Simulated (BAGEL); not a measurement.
# RI-MP2/cc-pVTZ (density fitting with cc-pvtz-jkfit) run of CHCl2F (SMILES FC(Cl)Cl)

Aim: the energy change on altering one bond length of CHCl2F at RI-MP2/cc-pVTZ (density fitting with cc-pvtz-jkfit), from 2 runs. 

The results are computed with BAGEL 1.2.2.

3 further runs of the same task are left out: 3 set aside as unsound or not needed.

## 1. The molecule

CHCl2F has 5 atoms, charge 0, and is taken as a singlet. As SMILES, `FC(Cl)Cl`. Geometry: relaxed at PBE0-D4/def2-TZVP.

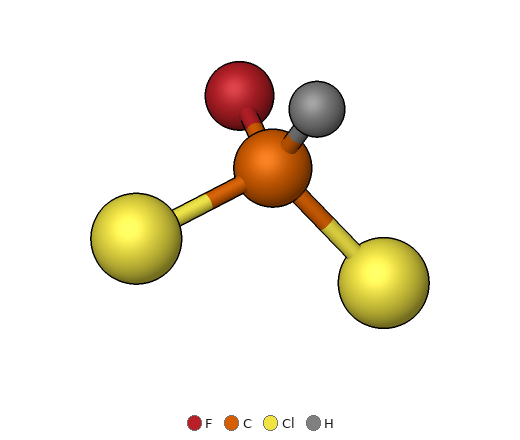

Viewed from a chosen angle; fluorine red, carbon orange, chlorine yellow, hydrogen grey.

## 2. Energy and forces at RI-MP2/cc-pVTZ (density fitting with cc-pvtz-jkfit)

Contents of input.json:

```json
{ "bagel": [

{
  "title": "molecule",
  "basis": "cc-pvtz.json",
  "df_basis": "cc-pvtz-jkfit",
  "geometry": [
    { "atom": "F", "xyz": [    -1.11607225,     0.25038871,     2.32511902 ] },
    { "atom": "C", "xyz": [     0.01209425,     0.18783878,     0.05801459 ] },
    { "atom": "Cl", "xyz": [     2.75881117,    -1.67580913,     0.23980625 ] },
    { "atom": "Cl", "xyz": [    -2.11724915,    -0.99248416,    -2.20549936 ] },
    { "atom": "H", "xyz": [     0.55671332,     2.09079298,    -0.49605311 ] }
  ]
},

{
  "title": "force",
  "method": [
    { "title": "mp2", "ncore": 12 }
  ]
}

]}
```

The basis set cc-pVTZ is read from a file made from the Basis Set Exchange's data (not shown).

Launch:

```
$ BAGEL_NUM_THREADS=1 BAGEL input.json > input.out
```

Output:

```text
* using 1 threads per process

  ===============================================================
  ===============================================================

  *** Geometry ***

  { "atom" : "F", "xyz" : [     -1.116072,      0.250389,      2.325119 ] },
  { "atom" : "C", "xyz" : [      0.012094,      0.187839,      0.058015 ] },
  { "atom" : "Cl", "xyz" : [      2.758811,     -1.675809,      0.239806 ] },
  { "atom" : "Cl", "xyz" : [     -2.117249,     -0.992484,     -2.205499 ] },
  { "atom" : "H", "xyz" : [      0.556713,      2.090793,     -0.496053 ] },

  Number of auxiliary basis functions:      430

  Since a DF basis is specified, we compute 2- and 3-index integrals:
    o Being stored without compression. Storage requirement is 0.069 GB

  Number of basis functions:      142
  Number of electrons      :       50

    * METHOD: MOLECULE                             0.24

  The gradients will be computed analytically.

  *** RHF ***

  === Nuclear Repulsion ===
   211.9542606145

      * DIIS with orbital gradients will be used.

  === RHF iteration (cc-pvtz.json) ===
      0      -1056.79754225          0.01286751           0.13
      1      -1056.89434808          0.00990284           0.13
      2      -1056.96072234          0.00123706           0.13
      3      -1056.96284434          0.00032597           0.13
      4      -1056.96296919          0.00011144           0.13
      5      -1056.96299285          0.00004178           0.13
      6      -1056.96299514          0.00001263           0.13
      7      -1056.96299538          0.00000285           0.13
      8      -1056.96299540          0.00000096           0.12
      9      -1056.96299540          0.00000030           0.13
     10      -1056.96299540          0.00000011           0.12
     11      -1056.96299540          0.00000004           0.13
     12      -1056.96299540          0.00000002           0.12
     13      -1056.96299540          0.00000001           0.13
    * SCF iteration converged.

    * Permanent dipole moment:
           (   -0.185585,    -0.481694,     0.235461) a.u.

  === DF-MP2 calculation ===

    * freezing 12 orbitals

      MP2 correlation energy:   -0.7947289946

    * Permanent dipole moment: MP2 unrelaxed
           (   -0.175983,    -0.472749,     0.218813) a.u.

  === Z-vector iteration ===

      0     0.00032399107368           0.05
      1     0.00010138490992           0.04
      2     0.00002585474993           0.05
      3     0.00000670600780           0.05
      4     0.00000226877772           0.05
      5     0.00000067103987           0.05
      6     0.00000016695682           0.04
      7     0.00000004538485           0.05
      8     0.00000001207661           0.05
      9     0.00000000343517           0.05

    * Permanent dipole moment: MP2 relaxed
           (   -0.155133,    -0.428533,     0.189590) a.u.

  * Nuclear energy gradient

    o Atom   0
        x          0.0018732685
        y         -0.0000905839
        z         -0.0037588535
    o Atom   1
        x         -0.0023202900
        y         -0.0046387921
        z          0.0033269020
    o Atom   2
        x         -0.0011020064
        y          0.0010130024
        z          0.0001662449
    o Atom   3
        x          0.0007206964
        y          0.0007524786
        z          0.0010791668
    o Atom   4
        x          0.0008283316
        y          0.0029638949
        z         -0.0008134602

    * METHOD: FORCE                                5.70

  ===============================================================
```

It took 6.3 s on 1 thread of Arm Neoverse V2, shared host; peak memory 0.36 GiB.

## 3. The distorted shape

Contents of mp2.json:

```json
{ "bagel": [

{
  "title": "molecule",
  "basis": "cc-pvtz.json",
  "df_basis": "cc-pvtz-jkfit",
  "geometry": [
    { "atom": "F", "xyz": [    -2.48945906,     1.18223156,     2.23422131 ] },
    { "atom": "C", "xyz": [    -1.36129256,     1.11968163,    -0.03288312 ] },
    { "atom": "Cl", "xyz": [     2.75881117,    -1.67580913,     0.23980625 ] },
    { "atom": "Cl", "xyz": [    -3.49063596,    -0.06064131,    -2.29639708 ] },
    { "atom": "H", "xyz": [    -0.81667349,     3.02263583,    -0.58695082 ] }
  ]
},

{
  "title": "force",
  "method": [
    {
      "title": "mp2",
      "ncore": 12
    }
  ]
}

]}
```

The basis set cc-pVTZ is read from a file made from the Basis Set Exchange's data (not shown).

Launch:

```
$ BAGEL_NUM_THREADS=1 BAGEL mp2.json > mp2.out
```

Output:

```text
* using 1 threads per process

  ===============================================================
  ===============================================================

  *** Geometry ***

  { "atom" : "F", "xyz" : [     -2.489459,      1.182232,      2.234221 ] },
  { "atom" : "C", "xyz" : [     -1.361293,      1.119682,     -0.032883 ] },
  { "atom" : "Cl", "xyz" : [      2.758811,     -1.675809,      0.239806 ] },
  { "atom" : "Cl", "xyz" : [     -3.490636,     -0.060641,     -2.296397 ] },
  { "atom" : "H", "xyz" : [     -0.816673,      3.022636,     -0.586951 ] },

  Number of auxiliary basis functions:      430

  Since a DF basis is specified, we compute 2- and 3-index integrals:
    o Being stored without compression. Storage requirement is 0.069 GB

  Number of basis functions:      142
  Number of electrons      :       50

    * METHOD: MOLECULE                             0.24

  The gradients will be computed analytically.

  *** RHF ***

  === Nuclear Repulsion ===
   182.2716031606

      * DIIS with orbital gradients will be used.

  === RHF iteration (cc-pvtz.json) ===
      0      -1056.60860843          0.01546265           0.12
      1      -1056.69586083          0.01479199           0.13
      2      -1056.84738854          0.00155472           0.13
[... 13 lines of this table left out ...]
     16      -1056.85207818          0.00000000           0.13
    * SCF iteration converged.

    * Permanent dipole moment:
           (    1.287052,    -1.219929,     0.473807) a.u.

  === DF-MP2 calculation ===

    * freezing 12 orbitals

      MP2 correlation energy:   -0.8103731568

    * Permanent dipole moment: MP2 unrelaxed
           (    1.228898,    -1.164643,     0.448265) a.u.

  === Z-vector iteration ===

      0     0.00054219822790           0.05
      1     0.00018525416241           0.04
      2     0.00006684564976           0.05
[... 8 lines of this table left out ...]
     11     0.00000000483605           0.05

    * Permanent dipole moment: MP2 relaxed
           (    0.812872,    -0.879263,     0.328965) a.u.

  * Nuclear energy gradient

    o Atom   0
        x         -0.0229533251
        y          0.0096328633
        z          0.0154707650
    o Atom   1
        x          0.0166507721
        y          0.0148925636
        z         -0.0045304528
    o Atom   2
        x          0.0485930801
        y         -0.0333463885
        z          0.0032967451
    o Atom   3
        x         -0.0227928636
        y          0.0015047437
        z         -0.0131763584
    o Atom   4
        x         -0.0194976636
        y          0.0073162179
        z         -0.0010606989

    * METHOD: FORCE                                6.15

  ===============================================================
```

Wall time 6.6 s (1 thread of Arm Neoverse V2, shared host); peak memory 0.36 GiB.

## 4. Summary of results

At RI-MP2/cc-pVTZ (density fitting with cc-pvtz-jkfit), 12 core orbitals frozen:

```
                                                                quantity           value
                                               first shape: total energy  -1057.75772 Eh
    first shape: dipole moment (of the density that the program reports)          1.25 D
               first shape: correlation energy (12 core orbitals frozen)      -794.7 mEh
                                   first shape: largest force on an atom      0.317 eV/Å
                                           distorted shape: total energy  -1057.66245 Eh
distorted shape: dipole moment (of the density that the program reports)          3.16 D
           distorted shape: correlation energy (12 core orbitals frozen)      -810.4 mEh
                               distorted shape: largest force on an atom      3.035 eV/Å
      energy change with the C2–Cl3 bond stretched from 1.759 to 2.639 Å        2.593 eV
```

In words: One bond (distorted shape) is far stretched, which a spin-restricted single reference describes badly; perturbation theory on it can break down and give far too much correlation. With the C2–Cl3 bond stretched from 1.759 to 2.639 Å the energy rises by 2.59 eV (60 kcal/mol). The first shape isn't relaxed at this level, so the change isn't measured from a minimum. A restricted reference can't describe the breaking bond well at this length. The largest force (first shape) is 0.32 eV/Å: the shape isn't a stationary point for this species at this level.
